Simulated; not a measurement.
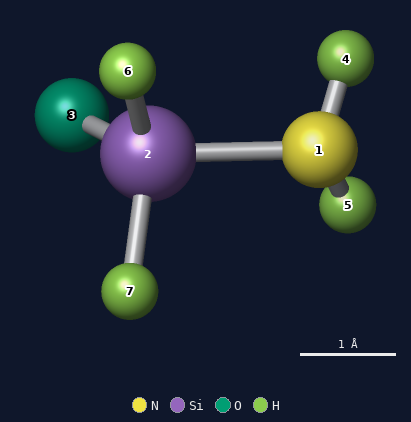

Fig. 1: The input geometry (ball-and-stick view, seen at a tilt; atoms are numbered from 1 in the order of the input).

Run report: SiNH₄O (charge −1), molecular dynamics (part 1 of 4)

SiNH₄O, charge −1, SMILES N[SiH2][O-], computed with RKS LDA/def2-SVP.

It belongs to a series of runs on one base structure; here: dynamics from the start. Figures and captions count atoms from 1; the log counts them from 0 in places.

**The input**
```yaml
crystal:
  periodic: [false, false, false]
  atoms:
    - { symbol: "N", position_ang: [-0.853648, 0.18724, -0.703494] }
    - { symbol: Si, position_ang: [0.603355, -0.051914, 0.328959] }
    - { symbol: O, position_ang: [0.440687, -0.806495, 1.703503] }
    - { symbol: H, position_ang: [-1.552965, 0.693672, -0.135254] }
    - { symbol: H, position_ang: [-1.279194, -0.742395, -0.856251] }
    - { symbol: H, position_ang: [1.096448, 1.420712, 0.384863] }
    - { symbol: H, position_ang: [1.545328, -0.70083, -0.722336] }
total_charge: -1
basis:
  gaussian: { orbitals: def2-SVP }
hamiltonian:
  xc: lda
md:
  timestep: 0.5
  n_steps: 500
  ensemble: nvt_nose_hoover
  temperature: 400.0
  initial_velocities: maxwell_boltzmann
  seed: 407653
  nose_hoover: { tau: 100.0, chain_length: 3 }
  temperature_schedule:
    - { n_steps: 125, end_temperature: 400.0 }
    - { n_steps: 375, end_temperature: 800.0 }
scf:
  lower_state_search: "off"
```

Machine: 1 thread of Arm Neoverse V1, 24 GiB of memory available, shared host.

Launched with:
```bash
dft run input.yaml --threads 1 --pin off --max-ram 2048MiB --backend cpu --events-out ev --progress --plain --runs-dir out
```

**Output**
```
Engine: dft, aarch64-unknown-linux-gnu
Functional definition: SPW92
  exchange = slater_x
  correlation = pw_c
these checks for a lower state are left out or cut short: stability, starts, cluster_reference, orbital_swaps, neighbouring_geometries, increment
743 factors; their error is unknown
mean field evaluation 1: about -11413.3541 eV, gradient 4.3e1 eV
mean field evaluation 2: about -11394.0711 eV, gradient 1.1e2 eV
mean field evaluation 4: about -11416.9846 eV, gradient 6.2e0 eV
mean field evaluation 8: about -11417.0209 eV, gradient 1.7e-1 eV
mean field evaluation 16: about -11417.0209 eV, gradient 4.9e-6 eV
mean field -11417.02090897 eV, -419.5677796699 hartree, gradient 4.9e-6 eV, S^2 0.000000; 0 other end points of the search recorded, 0 dependent functions left out
the calculation of the forces begins
reference -11417.02093650 eV, -419.5677806817 hartree; 17, 17 occupied and 49, 49 virtual orbitals, 743 factors
md step     0: t =     0.00 fs  T =   400.0 K (target 400.0 K)  F+E_penalty+E_count = -11417.02090897 eV  E_kin = 0.258520 eV  conserved = -11416.76238897 eV  (15 SCF iters)
these checks for a lower state are left out or cut short: stability, starts, cluster_reference, orbital_swaps, neighbouring_geometries, increment
743 factors; their error is unknown
mean field -11417.01699335 eV, -419.5676357734 hartree, gradient 8.2e-7 eV, S^2 0.000000; 0 other end points of the search recorded, 0 dependent functions left out
the calculation of the forces begins
reference -11417.01702092 eV, -419.5676367865 hartree; 17, 17 occupied and 49, 49 virtual orbitals, 743 factors
md step     1: t =     0.50 fs  T =   394.0 K (target 400.0 K)  F+E_penalty+E_count = -11417.01699335 eV  E_kin = 0.254655 eV  conserved = -11416.76233821 eV  (22 SCF iters)
[... from here on the SCF iterations and repeated set-up lines of each step are left out, up to the last step ...]
md step     2: t =     1.00 fs  T =   377.0 K (target 400.0 K)  F+E_penalty+E_count = -11417.00587933 eV  E_kin = 0.243655 eV  conserved = -11416.76222440 eV  (22 SCF iters)
md step     3: t =     1.50 fs  T =   351.6 K (target 400.0 K)  F+E_penalty+E_count = -11416.98932418 eV  E_kin = 0.227240 eV  conserved = -11416.76208504 eV  (22 SCF iters)
md step     4: t =     2.00 fs  T =   321.1 K (target 400.0 K)  F+E_penalty+E_count = -11416.96950986 eV  E_kin = 0.207556 eV  conserved = -11416.76195752 eV  (22 SCF iters)
md step     5: t =     2.50 fs  T =   288.7 K (target 400.0 K)  F+E_penalty+E_count = -11416.94845675 eV  E_kin = 0.186597 eV  conserved = -11416.76186748 eV  (22 SCF iters)
md step     6: t =     3.00 fs  T =   256.5 K (target 400.0 K)  F+E_penalty+E_count = -11416.92761470 eV  E_kin = 0.165805 eV  conserved = -11416.76182336 eV  (22 SCF iters)
md step     7: t =     3.50 fs  T =   225.8 K (target 400.0 K)  F+E_penalty+E_count = -11416.90772245 eV  E_kin = 0.145927 eV  conserved = -11416.76181673 eV  (22 SCF iters)
md step     8: t =     4.00 fs  T =   196.7 K (target 400.0 K)  F+E_penalty+E_count = -11416.88893673 eV  E_kin = 0.127142 eV  conserved = -11416.76182639 eV  (22 SCF iters)
md step     9: t =     4.50 fs  T =   169.2 K (target 400.0 K)  F+E_penalty+E_count = -11416.87116458 eV  E_kin = 0.109382 eV  conserved = -11416.76182540 eV  (22 SCF iters)
md step    10: t =     5.00 fs  T =   143.5 K (target 400.0 K)  F+E_penalty+E_count = -11416.85448431 eV  E_kin = 0.092750 eV  conserved = -11416.76179058 eV  (22 SCF iters)
md step    11: t =     5.50 fs  T =   120.5 K (target 400.0 K)  F+E_penalty+E_count = -11416.83949942 eV  E_kin = 0.077855 eV  conserved = -11416.76171399 eV  (22 SCF iters)
md step    12: t =     6.00 fs  T =   102.0 K (target 400.0 K)  F+E_penalty+E_count = -11416.82744619 eV  E_kin = 0.065917 eV  conserved = -11416.76161234 eV  (22 SCF iters)
md step    13: t =     6.50 fs  T =    90.5 K (target 400.0 K)  F+E_penalty+E_count = -11416.81991924 eV  E_kin = 0.058491 eV  conserved = -11416.76152632 eV  (22 SCF iters)
md step    14: t =     7.00 fs  T =    88.0 K (target 400.0 K)  F+E_penalty+E_count = -11416.81824098 eV  E_kin = 0.056851 eV  conserved = -11416.76150346 eV  (22 SCF iters)
md step    15: t =     7.50 fs  T =    94.9 K (target 400.0 K)  F+E_penalty+E_count = -11416.82274346 eV  E_kin = 0.061305 eV  conserved = -11416.76157010 eV  (22 SCF iters)
md step    16: t =     8.00 fs  T =   109.6 K (target 400.0 K)  F+E_penalty+E_count = -11416.83237864 eV  E_kin = 0.070821 eV  conserved = -11416.76171195 eV  (22 SCF iters)
md step    17: t =     8.50 fs  T =   128.8 K (target 400.0 K)  F+E_penalty+E_count = -11416.84494530 eV  E_kin = 0.083251 eV  conserved = -11416.76187855 eV  (22 SCF iters)
md step    18: t =     9.00 fs  T =   148.6 K (target 400.0 K)  F+E_penalty+E_count = -11416.85785770 eV  E_kin = 0.096069 eV  conserved = -11416.76201082 eV  (22 SCF iters)
md step    19: t =     9.50 fs  T =   165.9 K (target 400.0 K)  F+E_penalty+E_count = -11416.86904874 eV  E_kin = 0.107245 eV  conserved = -11416.76207108 eV  (22 SCF iters)
md step    20: t =    10.00 fs  T =   179.2 K (target 400.0 K)  F+E_penalty+E_count = -11416.87755724 eV  E_kin = 0.115822 eV  conserved = -11416.76205668 eV  (22 SCF iters)
md step    21: t =    10.50 fs  T =   188.7 K (target 400.0 K)  F+E_penalty+E_count = -11416.88358388 eV  E_kin = 0.121971 eV  conserved = -11416.76199397 eV  (22 SCF iters)
md step    22: t =    11.00 fs  T =   195.9 K (target 400.0 K)  F+E_penalty+E_count = -11416.88809854 eV  E_kin = 0.126627 eV  conserved = -11416.76191945 eV  (22 SCF iters)
md step    23: t =    11.50 fs  T =   202.6 K (target 400.0 K)  F+E_penalty+E_count = -11416.89226479 eV  E_kin = 0.130920 eV  conserved = -11416.76186525 eV  (22 SCF iters)
md step    24: t =    12.00 fs  T =   209.9 K (target 400.0 K)  F+E_penalty+E_count = -11416.89693555 eV  E_kin = 0.135685 eV  conserved = -11416.76184821 eV  (22 SCF iters)
md step    25: t =    12.50 fs  T =   218.5 K (target 400.0 K)  F+E_penalty+E_count = -11416.90237725 eV  E_kin = 0.141190 eV  conserved = -11416.76186939 eV  (22 SCF iters)
md step    26: t =    13.00 fs  T =   227.6 K (target 400.0 K)  F+E_penalty+E_count = -11416.90824528 eV  E_kin = 0.147101 eV  conserved = -11416.76191781 eV  (22 SCF iters)
md step    27: t =    13.50 fs  T =   236.2 K (target 400.0 K)  F+E_penalty+E_count = -11416.91375715 eV  E_kin = 0.152653 eV  conserved = -11416.76197528 eV  (22 SCF iters)
md step    28: t =    14.00 fs  T =   242.8 K (target 400.0 K)  F+E_penalty+E_count = -11416.91798789 eV  E_kin = 0.156943 eV  conserved = -11416.76202040 eV  (22 SCF iters)
md step    29: t =    14.50 fs  T =   246.4 K (target 400.0 K)  F+E_penalty+E_count = -11416.92021605 eV  E_kin = 0.159269 eV  conserved = -11416.76203332 eV  (22 SCF iters)
md step    30: t =    15.00 fs  T =   246.7 K (target 400.0 K)  F+E_penalty+E_count = -11416.92023641 eV  E_kin = 0.159433 eV  conserved = -11416.76200295 eV  (22 SCF iters)
md step    31: t =    15.50 fs  T =   244.3 K (target 400.0 K)  F+E_penalty+E_count = -11416.91852366 eV  E_kin = 0.157905 eV  conserved = -11416.76193524 eV  (22 SCF iters)
md step    32: t =    16.00 fs  T =   240.9 K (target 400.0 K)  F+E_penalty+E_count = -11416.91612497 eV  E_kin = 0.155703 eV  conserved = -11416.76185645 eV  (22 SCF iters)
md step    33: t =    16.50 fs  T =   238.3 K (target 400.0 K)  F+E_penalty+E_count = -11416.91424313 eV  E_kin = 0.153993 eV  conserved = -11416.76180455 eV  (22 SCF iters)
md step    34: t =    17.00 fs  T =   237.5 K (target 400.0 K)  F+E_penalty+E_count = -11416.91365130 eV  E_kin = 0.153519 eV  conserved = -11416.76180954 eV  (22 SCF iters)
md step    35: t =    17.50 fs  T =   238.5 K (target 400.0 K)  F+E_penalty+E_count = -11416.91424445 eV  E_kin = 0.154174 eV  conserved = -11416.76187337 eV  (22 SCF iters)
md step    36: t =    18.00 fs  T =   239.8 K (target 400.0 K)  F+E_penalty+E_count = -11416.91502188 eV  E_kin = 0.154989 eV  conserved = -11416.76196505 eV  (22 SCF iters)
md step    37: t =    18.50 fs  T =   239.2 K (target 400.0 K)  F+E_penalty+E_count = -11416.91455994 eV  E_kin = 0.154587 eV  conserved = -11416.76203786 eV  (22 SCF iters)
md step    38: t =    19.00 fs  T =   235.0 K (target 400.0 K)  F+E_penalty+E_count = -11416.91172438 eV  E_kin = 0.151869 eV  conserved = -11416.76205505 eV  (22 SCF iters)
md step    39: t =    19.50 fs  T =   226.8 K (target 400.0 K)  F+E_penalty+E_count = -11416.90623597 eV  E_kin = 0.146562 eV  conserved = -11416.76200780 eV  (22 SCF iters)
md step    40: t =    20.00 fs  T =   215.6 K (target 400.0 K)  F+E_penalty+E_count = -11416.89881517 eV  E_kin = 0.139365 eV  conserved = -11416.76191612 eV  (22 SCF iters)
md step    41: t =    20.50 fs  T =   203.7 K (target 400.0 K)  F+E_penalty+E_count = -11416.89088335 eV  E_kin = 0.131662 eV  conserved = -11416.76181576 eV  (22 SCF iters)
md step    42: t =    21.00 fs  T =   193.4 K (target 400.0 K)  F+E_penalty+E_count = -11416.88401151 eV  E_kin = 0.124990 eV  conserved = -11416.76174134 eV  (22 SCF iters)
md step    43: t =    21.50 fs  T =   186.5 K (target 400.0 K)  F+E_penalty+E_count = -11416.87937751 eV  E_kin = 0.120506 eV  conserved = -11416.76171364 eV  (22 SCF iters)
md step    44: t =    22.00 fs  T =   183.6 K (target 400.0 K)  F+E_penalty+E_count = -11416.87743095 eV  E_kin = 0.118660 eV  conserved = -11416.76173562 eV  (22 SCF iters)
md step    45: t =    22.50 fs  T =   184.3 K (target 400.0 K)  F+E_penalty+E_count = -11416.87783645 eV  E_kin = 0.119132 eV  conserved = -11416.76179548 eV  (22 SCF iters)
md step    46: t =    23.00 fs  T =   187.2 K (target 400.0 K)  F+E_penalty+E_count = -11416.87965489 eV  E_kin = 0.121003 eV  conserved = -11416.76187242 eV  (22 SCF iters)
md step    47: t =    23.50 fs  T =   190.4 K (target 400.0 K)  F+E_penalty+E_count = -11416.88167320 eV  E_kin = 0.123087 eV  conserved = -11416.76194245 eV  (22 SCF iters)
md step    48: t =    24.00 fs  T =   192.3 K (target 400.0 K)  F+E_penalty+E_count = -11416.88279069 eV  E_kin = 0.124305 eV  conserved = -11416.76198295 eV  (22 SCF iters)
md step    49: t =    24.50 fs  T =   191.9 K (target 400.0 K)  F+E_penalty+E_count = -11416.88237931 eV  E_kin = 0.124043 eV  conserved = -11416.76197869 eV  (22 SCF iters)
md step    50: t =    25.00 fs  T =   189.4 K (target 400.0 K)  F+E_penalty+E_count = -11416.88051767 eV  E_kin = 0.122377 eV  conserved = -11416.76192947 eV  (22 SCF iters)
md step    51: t =    25.50 fs  T =   185.8 K (target 400.0 K)  F+E_penalty+E_count = -11416.87798166 eV  E_kin = 0.120063 eV  conserved = -11416.76185564 eV  (22 SCF iters)
md step    52: t =    26.00 fs  T =   182.9 K (target 400.0 K)  F+E_penalty+E_count = -11416.87591769 eV  E_kin = 0.118210 eV  conserved = -11416.76179407 eV  (22 SCF iters)
md step    53: t =    26.50 fs  T =   182.2 K (target 400.0 K)  F+E_penalty+E_count = -11416.87527366 eV  E_kin = 0.117730 eV  conserved = -11416.76178057 eV  (22 SCF iters)
md step    54: t =    27.00 fs  T =   183.8 K (target 400.0 K)  F+E_penalty+E_count = -11416.87625728 eV  E_kin = 0.118821 eV  conserved = -11416.76182721 eV  (22 SCF iters)
md step    55: t =    27.50 fs  T =   186.9 K (target 400.0 K)  F+E_penalty+E_count = -11416.87816224 eV  E_kin = 0.120803 eV  conserved = -11416.76191050 eV  (22 SCF iters)
md step    56: t =    28.00 fs  T =   189.5 K (target 400.0 K)  F+E_penalty+E_count = -11416.87972756 eV  E_kin = 0.122462 eV  conserved = -11416.76198298 eV  (22 SCF iters)
md step    57: t =    28.50 fs  T =   189.9 K (target 400.0 K)  F+E_penalty+E_count = -11416.87985271 eV  E_kin = 0.122738 eV  conserved = -11416.76200239 eV  (22 SCF iters)
md step    58: t =    29.00 fs  T =   187.8 K (target 400.0 K)  F+E_penalty+E_count = -11416.87824165 eV  E_kin = 0.121347 eV  conserved = -11416.76195653 eV  (22 SCF iters)
md step    59: t =    29.50 fs  T =   184.1 K (target 400.0 K)  F+E_penalty+E_count = -11416.87559863 eV  E_kin = 0.118966 eV  conserved = -11416.76186781 eV  (22 SCF iters)
md step    60: t =    30.00 fs  T =   180.9 K (target 400.0 K)  F+E_penalty+E_count = -11416.87329199 eV  E_kin = 0.116923 eV  conserved = -11416.76177841 eV  (22 SCF iters)
md step    61: t =    30.50 fs  T =   180.4 K (target 400.0 K)  F+E_penalty+E_count = -11416.87271168 eV  E_kin = 0.116570 eV  conserved = -11416.76172762 eV  (22 SCF iters)
md step    62: t =    31.00 fs  T =   183.7 K (target 400.0 K)  F+E_penalty+E_count = -11416.87467258 eV  E_kin = 0.118707 eV  conserved = -11416.76173227 eV  (22 SCF iters)
md step    63: t =    31.50 fs  T =   190.8 K (target 400.0 K)  F+E_penalty+E_count = -11416.87913246 eV  E_kin = 0.123302 eV  conserved = -11416.76178644 eV  (22 SCF iters)
md step    64: t =    32.00 fs  T =   200.5 K (target 400.0 K)  F+E_penalty+E_count = -11416.88526492 eV  E_kin = 0.129553 eV  conserved = -11416.76186961 eV  (22 SCF iters)
md step    65: t =    32.50 fs  T =   210.7 K (target 400.0 K)  F+E_penalty+E_count = -11416.89176675 eV  E_kin = 0.136182 eV  conserved = -11416.76195844 eV  (22 SCF iters)
md step    66: t =    33.00 fs  T =   219.4 K (target 400.0 K)  F+E_penalty+E_count = -11416.89722772 eV  E_kin = 0.141798 eV  conserved = -11416.76203203 eV  (22 SCF iters)
md step    67: t =    33.50 fs  T =   224.7 K (target 400.0 K)  F+E_penalty+E_count = -11416.90045554 eV  E_kin = 0.145221 eV  conserved = -11416.76207667 eV  (22 SCF iters)
md step    68: t =    34.00 fs  T =   225.5 K (target 400.0 K)  F+E_penalty+E_count = -11416.90070569 eV  E_kin = 0.145711 eV  conserved = -11416.76208407 eV  (22 SCF iters)
md step    69: t =    34.50 fs  T =   221.4 K (target 400.0 K)  F+E_penalty+E_count = -11416.89781419 eV  E_kin = 0.143098 eV  conserved = -11416.76205378 eV  (22 SCF iters)
md step    70: t =    35.00 fs  T =   213.2 K (target 400.0 K)  F+E_penalty+E_count = -11416.89220856 eV  E_kin = 0.137798 eV  conserved = -11416.76199379 eV  (22 SCF iters)
md step    71: t =    35.50 fs  T =   202.2 K (target 400.0 K)  F+E_penalty+E_count = -11416.88477701 eV  E_kin = 0.130677 eV  conserved = -11416.76192178 eV  (22 SCF iters)
md step    72: t =    36.00 fs  T =   190.0 K (target 400.0 K)  F+E_penalty+E_count = -11416.87660107 eV  E_kin = 0.122792 eV  conserved = -11416.76185840 eV  (22 SCF iters)
md step    73: t =    36.50 fs  T =   178.1 K (target 400.0 K)  F+E_penalty+E_count = -11416.86864285 eV  E_kin = 0.115092 eV  conserved = -11416.76181767 eV  (22 SCF iters)
md step    74: t =    37.00 fs  T =   167.4 K (target 400.0 K)  F+E_penalty+E_count = -11416.86153225 eV  E_kin = 0.108208 eV  conserved = -11416.76179948 eV  (22 SCF iters)
md step    75: t =    37.50 fs  T =   158.5 K (target 400.0 K)  F+E_penalty+E_count = -11416.85557050 eV  E_kin = 0.102455 eV  conserved = -11416.76178946 eV  (22 SCF iters)
md step    76: t =    38.00 fs  T =   151.7 K (target 400.0 K)  F+E_penalty+E_count = -11416.85094334 eV  E_kin = 0.098042 eV  conserved = -11416.76176912 eV  (22 SCF iters)
md step    77: t =    38.50 fs  T =   147.5 K (target 400.0 K)  F+E_penalty+E_count = -11416.84799159 eV  E_kin = 0.095319 eV  conserved = -11416.76172966 eV  (22 SCF iters)
md step    78: t =    39.00 fs  T =   146.8 K (target 400.0 K)  F+E_penalty+E_count = -11416.84733797 eV  E_kin = 0.094905 eV  conserved = -11416.76167923 eV  (22 SCF iters)
md step    79: t =    39.50 fs  T =   151.0 K (target 400.0 K)  F+E_penalty+E_count = -11416.84976115 eV  E_kin = 0.097564 eV  conserved = -11416.76163905 eV  (22 SCF iters)
md step    80: t =    40.00 fs  T =   160.7 K (target 400.0 K)  F+E_penalty+E_count = -11416.85587315 eV  E_kin = 0.103892 eV  conserved = -11416.76163138 eV  (22 SCF iters)
md step    81: t =    40.50 fs  T =   176.4 K (target 400.0 K)  F+E_penalty+E_count = -11416.86577862 eV  E_kin = 0.113989 eV  conserved = -11416.76166763 eV  (22 SCF iters)
md step    82: t =    41.00 fs  T =   196.9 K (target 400.0 K)  F+E_penalty+E_count = -11416.87889509 eV  E_kin = 0.127286 eV  conserved = -11416.76174423 eV  (22 SCF iters)
md step    83: t =    41.50 fs  T =   220.6 K (target 400.0 K)  F+E_penalty+E_count = -11416.89400444 eV  E_kin = 0.142585 eV  conserved = -11416.76184590 eV  (22 SCF iters)
md step    84: t =    42.00 fs  T =   244.9 K (target 400.0 K)  F+E_penalty+E_count = -11416.90948532 eV  E_kin = 0.158287 eV  conserved = -11416.76195356 eV  (22 SCF iters)
md step    85: t =    42.50 fs  T =   267.2 K (target 400.0 K)  F+E_penalty+E_count = -11416.92361331 eV  E_kin = 0.172684 eV  conserved = -11416.76204995 eV  (22 SCF iters)
md step    86: t =    43.00 fs  T =   285.1 K (target 400.0 K)  F+E_penalty+E_count = -11416.93484049 eV  E_kin = 0.184237 eV  conserved = -11416.76212144 eV  (22 SCF iters)
md step    87: t =    43.50 fs  T =   296.8 K (target 400.0 K)  F+E_penalty+E_count = -11416.94201963 eV  E_kin = 0.191803 eV  conserved = -11416.76215770 eV  (22 SCF iters)
md step    88: t =    44.00 fs  T =   301.4 K (target 400.0 K)  F+E_penalty+E_count = -11416.94456814 eV  E_kin = 0.194793 eV  conserved = -11416.76215302 eV  (22 SCF iters)
md step    89: t =    44.50 fs  T =   299.0 K (target 400.0 K)  F+E_penalty+E_count = -11416.94254930 eV  E_kin = 0.193260 eV  conserved = -11416.76211023 eV  (22 SCF iters)
md step    90: t =    45.00 fs  T =   290.6 K (target 400.0 K)  F+E_penalty+E_count = -11416.93661654 eV  E_kin = 0.187831 eV  conserved = -11416.76204369 eV  (22 SCF iters)
md step    91: t =    45.50 fs  T =   277.7 K (target 400.0 K)  F+E_penalty+E_count = -11416.92777912 eV  E_kin = 0.179485 eV  conserved = -11416.76197794 eV  (22 SCF iters)
md step    92: t =    46.00 fs  T =   261.8 K (target 400.0 K)  F+E_penalty+E_count = -11416.91702845 eV  E_kin = 0.169183 eV  conserved = -11416.76193561 eV  (21 SCF iters)
md step    93: t =    46.50 fs  T =   243.8 K (target 400.0 K)  F+E_penalty+E_count = -11416.90499627 eV  E_kin = 0.157548 eV  conserved = -11416.76192407 eV  (22 SCF iters)
md step    94: t =    47.00 fs  T =   224.0 K (target 400.0 K)  F+E_penalty+E_count = -11416.89185847 eV  E_kin = 0.144767 eV  conserved = -11416.76192688 eV  (22 SCF iters)
md step    95: t =    47.50 fs  T =   202.5 K (target 400.0 K)  F+E_penalty+E_count = -11416.87759519 eV  E_kin = 0.130851 eV  conserved = -11416.76191123 eV  (22 SCF iters)
md step    96: t =    48.00 fs  T =   179.6 K (target 400.0 K)  F+E_penalty+E_count = -11416.86248069 eV  E_kin = 0.116098 eV  conserved = -11416.76185030 eV  (22 SCF iters)
md step    97: t =    48.50 fs  T =   157.0 K (target 400.0 K)  F+E_penalty+E_count = -11416.84747858 eV  E_kin = 0.101469 eV  conserved = -11416.76174493 eV  (22 SCF iters)
md step    98: t =    49.00 fs  T =   137.1 K (target 400.0 K)  F+E_penalty+E_count = -11416.83423030 eV  E_kin = 0.088578 eV  conserved = -11416.76162620 eV  (22 SCF iters)
md step    99: t =    49.50 fs  T =   122.6 K (target 400.0 K)  F+E_penalty+E_count = -11416.82457482 eV  E_kin = 0.079220 eV  conserved = -11416.76154150 eV  (22 SCF iters)
md step   100: t =    50.00 fs  T =   115.6 K (target 400.0 K)  F+E_penalty+E_count = -11416.81983042 eV  E_kin = 0.074690 eV  conserved = -11416.76152580 eV  (22 SCF iters)
md step   101: t =    50.50 fs  T =   116.4 K (target 400.0 K)  F+E_penalty+E_count = -11416.82024732 eV  E_kin = 0.075244 eV  conserved = -11416.76158471 eV  (22 SCF iters)
md step   102: t =    51.00 fs  T =   123.8 K (target 400.0 K)  F+E_penalty+E_count = -11416.82491700 eV  E_kin = 0.080012 eV  conserved = -11416.76169253 eV  (22 SCF iters)
md step   103: t =    51.50 fs  T =   135.2 K (target 400.0 K)  F+E_penalty+E_count = -11416.83215650 eV  E_kin = 0.087362 eV  conserved = -11416.76180859 eV  (22 SCF iters)
md step   104: t =    52.00 fs  T =   147.8 K (target 400.0 K)  F+E_penalty+E_count = -11416.84013180 eV  E_kin = 0.095499 eV  conserved = -11416.76189691 eV  (22 SCF iters)
md step   105: t =    52.50 fs  T =   159.4 K (target 400.0 K)  F+E_penalty+E_count = -11416.84742882 eV  E_kin = 0.103031 eV  conserved = -11416.76193705 eV  (22 SCF iters)
md step   106: t =    53.00 fs  T =   169.1 K (target 400.0 K)  F+E_penalty+E_count = -11416.85339147 eV  E_kin = 0.109304 eV  conserved = -11416.76192541 eV  (22 SCF iters)
md step   107: t =    53.50 fs  T =   177.1 K (target 400.0 K)  F+E_penalty+E_count = -11416.85818538 eV  E_kin = 0.114468 eV  conserved = -11416.76187351 eV  (22 SCF iters)
md step   108: t =    54.00 fs  T =   184.6 K (target 400.0 K)  F+E_penalty+E_count = -11416.86261656 eV  E_kin = 0.119305 eV  conserved = -11416.76180410 eV  (22 SCF iters)
```

Run time: the LDA/def2-SVP dynamics run behind this (7 atoms in its input) took 5.5 min on one thread of Arm Neoverse V1. The machine was shared, and the program was a development build.
